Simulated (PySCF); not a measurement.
**BF: density, localisation and related maps**

```xyz
2

B     0.0000    0.0000   -0.8161
F     0.0000    0.0000    0.4729
```

Method: PySCF, PBE0/aug-cc-pVDZ(-PP), non-relativistic Hamiltonian with scalar-relativistic core potentials where named, at a bond length of 1.289 Å.

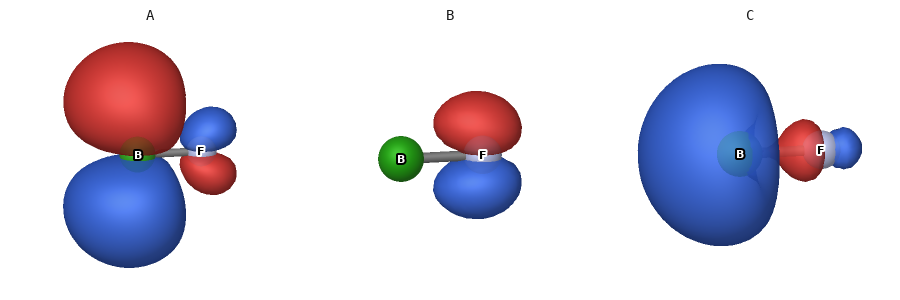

Figure 1. Three frontier orbitals, each drawn at the value that holds 80 % of its norm (blue and red are the two phases), in no order; of a degenerate pair one member is drawn.

Q: Name the orbitals and rank them from lowest to highest energy.

A: Orbital B: π, occupied, −14.77 eV; mainly on F (90 %).
Orbital C: σ, occupied, −8.14 eV; mainly on B (100 %).
Orbital A: π, empty, −1.25 eV; mainly on B (100 %).

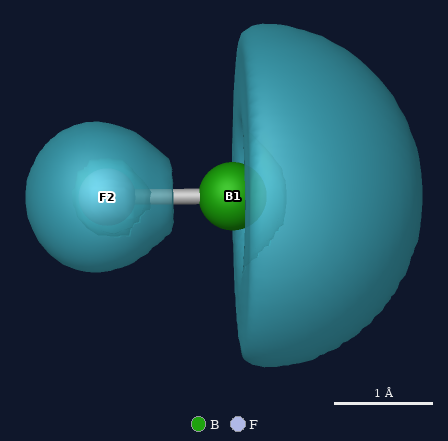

Figure 2. Isosurface of the electron localisation function at 0.75 (cyan), seen from one side. Core shells and regions of very low density are left out.

Q: Identify the bonds, lone pairs and shells in this picture.

A: The ELF exceeds this value in one region on F in which the atom's valence shell and bonds are merged and one lobe on B, pointing away from the bonds (lone pairs).


B–F (1.29 Å): the ELF peaks at about 0.85 between the atoms: a short, strongly polar bond.

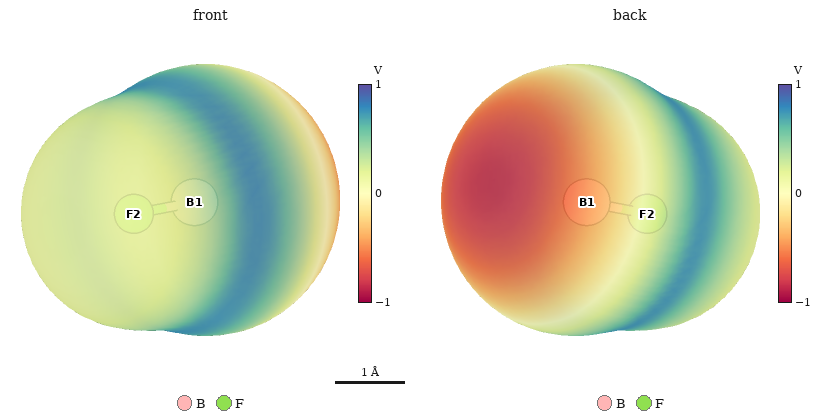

Figure 3. The electrostatic potential painted on the density surface at 0.001 e/bohr³, seen from the front and from behind; red is negative and blue positive.

Q: Which sites attract a positive test charge, and which a negative one?

A: A positive charge is drawn to the negative regions and a negative charge to the positive ones. The most negative region (about −0.8 V) lies over F2, the most positive (about +0.8 V) over B1.
